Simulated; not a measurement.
# Ge4I: what a guessed cell relaxes into

Aim: relax a trial structure of Ge4I and see where it ends, then test the end with a random kick.

Method: DFT PBE, scalar-relativistic, plane waves, PAW.

**1. Starting point**

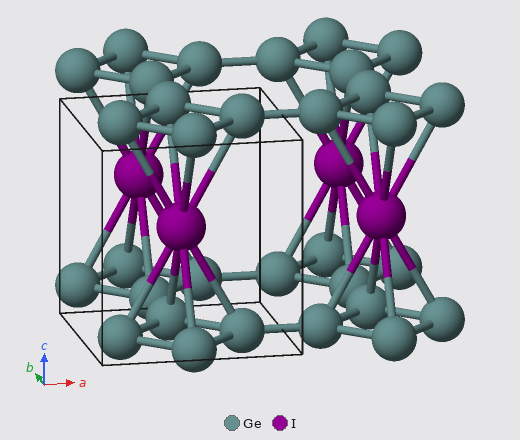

The starting structure, seen slightly off an axis (germanium teal, iodine purple). 2×2×1 cells are drawn. Atoms on the faces are drawn again on the opposite ones.

As a file:

```
Ge I
1.0
     4.80406    0.00000    0.00000
     0.00000    4.80406    0.00000
     0.00000    0.00000    5.21630
Ge I
4 1
Direct
  0.19598 0.50000 0.00000
  0.80402 0.50000 0.00000
  0.50000 0.80402 0.00000
  0.50000 0.19598 0.00000
  0.50000 0.50000 0.50000
```

Recipe of the guess: random cell by space group and Wyckoff sites (P4/mmm, No. 123). Its size is a rough estimate.

**2. The guess as it stands, on a coarse mesh**

Contents of input.yaml:

```yaml
crystal:
  lattice:
    - [4.8040647, 0.0, 0.0]
    - [0.0, 4.8040647, 0.0]
    - [0.0, 0.0, 5.21629736]
  atoms:
    - { symbol: Ge, position: [0.19598237, 0.5, 0.0] }
    - { symbol: Ge, position: [0.80401763, 0.5, 0.0] }
    - { symbol: Ge, position: [0.5, 0.80401763, 0.0] }
    - { symbol: Ge, position: [0.5, 0.19598237, 0.0] }
    - { symbol: I, position: [0.5, 0.5, 0.5] }
basis:
  ecutwfc: 420
kpoints:
  mp_grid: { grid: [4, 4, 4] }
hamiltonian:
  xc: pbe
scf:
  occupations: { method: gaussian, width: 0.1 }
  lower_state_search: "off"
output:
  forces: true
  stress: true
  eigenvalues: true
```

Launch:

```console
> dft run input.yaml --threads 1 --pin off --max-ram 2560MiB --backend cpu --events-out ev --progress --plain --runs-dir out
```

The program printed, shortened:

```text
Warning: RAYON_NUM_THREADS=1 ignored (pool sized by the plan → 1); use --threads N
[...]
Pseudopotentials: kind: paw
Pseudopotential: Ge, paw, valence charge 14, recommended cutoff 420 eV (normal), Ge.paw
Pseudopotential: I, paw, valence charge 17, recommended cutoff 420 eV (normal), I.paw
Functional definition: PBE
[...]
Crystal: 5 atoms, lattice volume = 120.387 Å³
Basis set: ecut = 420 eV, 2333 PW (Γ), exchange–correlation on 72×72×72 points (8 copies of the dense FFT grid, shifted against one another)
Bands: 44, of which v1, the nominal top of the filled ones, is band 37 counted from 1 (36 counted from 0)
Symmetry: 16 space group operations
Space group: P4/mmm (ITA 123), of the structure as read, at distance tolerance 4.9e-5 Å
[...]
SCF converged after 9 iterations
Free energy (F): -24680.940488 eV
[...]
E sigma→0 (E₀):  -24680.930169 eV
Entropy (-TS):   -0.020638 eV (-4.128 meV/atom)
Fermi energy:    9.010283 eV
[...]
--- Forces (eV/Å), atoms counted from 1 ---
  atom   1  Ge     2.85324120     0.00000000     0.00000000
  atom   2  Ge    -2.85324120     0.00000000     0.00000000
  atom   3  Ge     0.00000000    -2.85324120     0.00000000
  atom   4  Ge     0.00000000     2.85324120     0.00000000
  atom   5  I     -0.00000000     0.00000000     0.00000000
[...]
--- Stress (GPa, compression-positive) ---
       68.791518       0.000000       0.000000
        0.000000      68.791518       0.000000
        0.000000       0.000000      22.715054
  P = ⅓ Tr σ = 53.4327 GPa (534.327 kbar)
--- Band table (eV; the first three rows and the last of 18) ---
[...]
```

Wall time 6.9 s (1 thread of Arm Neoverse V2, shared host); peak memory 0.46 GiB.

The probe gives pressure 53.4 GPa, largest force 2.85 eV/Å, gap on this mesh none (metal). A guess like this is first relaxed loosely on the coarse mesh.

[end of part 1 of 4]
